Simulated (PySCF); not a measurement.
# UMP2/3-21G run of CH3O (hydroxymethyl radical)

What is the vertical ionisation energy of CH3O (hydroxymethyl radical) at UMP2/3-21G? Input form: a Python script.

Program for the calculation: PySCF 2.14.0.

### Step 1. The structure to begin with

CH3O: 5 atoms, total charge 0, spin state doublet. SMILES: `[CH2]O`. The coordinates come from a PBE0-D4/def2-TZVP relaxation. This is one conformer, not always the lowest.

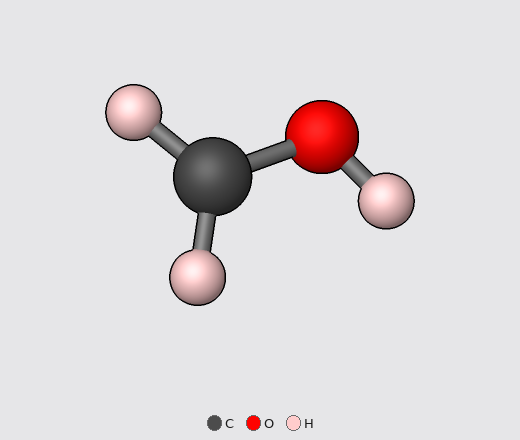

Viewed from a chosen angle; carbon dark grey, oxygen red, hydrogen pink.

### Step 2. The energy at UMP2/3-21G

job.py

```python
from pyscf import gto, mp

mol = gto.M(
    atom=[
    ('C', (-0.327200, -0.313600, 0.020200)),
    ('O', (0.269400, 0.900700, 0.120200)),
    ('H', (-1.375200, -0.266500, -0.236200)),
    ('H', (0.274300, -1.179600, -0.230000)),
    ('H', (1.208500, 0.785300, 0.284400)),
],
    spin=1,
    max_memory=1860,
    basis='3-21g',
    verbose=3,
)

mf = mol.UHF()
mf.conv_tol = 1e-10
mf.kernel()
if not mf.converged:
    mf = mf.newton().run(mf.mo_coeff, mf.mo_occ)

pt = mp.MP2(mf, frozen=2).run()
e_tot = pt.e_tot
print('Final energy', e_tot)
```

Launch:

```sh
$ OMP_NUM_THREADS=1 python job.py
```

The log of the run:

```text
converged SCF energy = -113.771985392264  <S^2> = 0.76001687  2S+1 = 2.0099919
E(UMP2) = -113.963212596388  E_corr = -0.191227204124425
E(SCS-UMP2) = -113.963266645175  E_corr = -0.191281252910919
Final energy -113.96321259638825
```

It took 0.74 s on 1 thread of Arm Neoverse V1, shared host; peak memory 0.12 GiB.

### Step 3. The singlet cation

job.py

```python
from pyscf import gto, scf, mp

mol = gto.Mole()
mol.atom = '''
C       -0.327200      -0.313600       0.020200
O        0.269400       0.900700       0.120200
H       -1.375200      -0.266500      -0.236200
H        0.274300      -1.179600      -0.230000
H        1.208500       0.785300       0.284400
'''
mol.spin = 0
mol.verbose = 4
mol.charge = 1
mol.basis = '3-21g'
mol.max_memory = 1860
mol.build()

mf = scf.RHF(mol)
mf.conv_tol = 1e-10
mf.kernel()
if not mf.converged:
    mf = mf.newton().run(mf.mo_coeff, mf.mo_occ)

pt = mp.MP2(mf, frozen=2).run()
e_final = pt.e_tot
print('Final energy', e_final)
```

Launch:

```sh
$ OMP_NUM_THREADS=1 python job.py
```

The log of the run:

```text
PySCF version 2.14.0

[... 61 lines left out ...]
converged SCF energy = -113.490348146982
[... 1 line left out ...]
******** <class 'pyscf.mp.mp2.RMP2'> ********
nocc = 6, nmo = 22
frozen orbitals 2
E(RMP2) = -113.70349718141  E_corr = -0.213149034427588
E(SCS-RMP2) = -113.703570630109  E_corr = -0.213222483127142
E_corr(same-spin) = -0.0491034902145739
E_corr(oppo-spin) = -0.164045544213014
Final energy -113.70349718140967
```

It took 0.72 s on 1 thread of Arm Neoverse V1, shared host; peak memory 0.12 GiB.

### Step 4. Outcome

Level: UMP2/3-21G, 2 core orbitals frozen.

```
                                                                quantity          value
                                              doublet CH3O: total energy  -113.96321 Eh
                      doublet CH3O: dipole moment (Hartree–Fock density)         1.93 D
doublet CH3O: HOMO energy (Hartree–Fock orbitals) (highest over α and β)       -8.92 eV
 doublet CH3O: LUMO energy (Hartree–Fock orbitals) (lowest over α and β)        5.23 eV
               doublet CH3O: correlation energy (2 core orbitals frozen)     -191.2 mEh
                         doublet CH3O: ⟨S²⟩ of the reference determinant          0.760
                                            singlet cation: total energy  -113.70350 Eh
                     singlet cation: HOMO energy (Hartree–Fock orbitals)      -23.17 eV
                     singlet cation: LUMO energy (Hartree–Fock orbitals)       -6.42 eV
                   singlet cation: HOMO–LUMO gap (Hartree–Fock orbitals)       16.75 eV
             singlet cation: correlation energy (2 core orbitals frozen)     -213.1 mEh
                      vertical ionisation energy (to the singlet cation)       7.067 eV
```

The vertical ionisation energy comes to 7.07 eV (163 kcal/mol). Only the singlet of the ionised species was computed; a triplet could lie lower. Mulliken charges (singlet cation) of the mean-field density run from -0.50 on O2 to +0.51 on H5.
